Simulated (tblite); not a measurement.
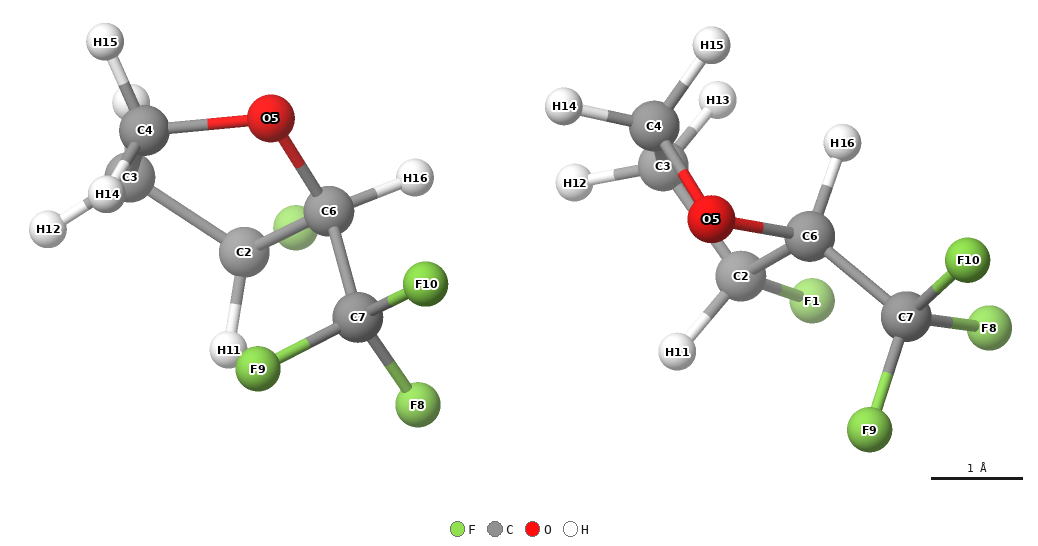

Two geometries of C5H6F4O, drawn at one scale. One is the start of a relaxation, the other its converged end. A ball-and-stick model, seen from a free direction.

The calculation used GFN2-xTB geometry optimisation, gas phase (tblite 0.8.0). 

Which geometry has the lower energy?

The left one is the relaxed one. The atom that moves furthest after the best rigid fit is O5 (1.49 Å). By element the largest moves are O 1.49 Å, H 1.28 Å, F 1.25 Å, C 0.59 Å. Among the contacts that change: C6–C7 1.471 → 1.538 Å, C7–F8 1.398 → 1.342 Å, C7–F10 1.375 → 1.332 Å, C7–F9 1.384 → 1.343 Å. Bond angles that change, for instance: C4–O5–C6 97.3° → 108.5°, C2–C6–O5 98.1° → 107.7°, C3–C2–H11 105.3° → 113.7°. Groups turn about O5–C6 by about 90°, C4–O5 by about 80°, C2–C6 by about 75°. The energy falls by 26.4 kcal/mol in 82 geometry steps.

Timing: the GFN2-xTB geometry optimisation behind this (16 atoms in its input) took 0.82 s of wall time on one thread of Arm Neoverse N1, with a peak memory of 0.18 GiB. The host was shared, so the time is rough.
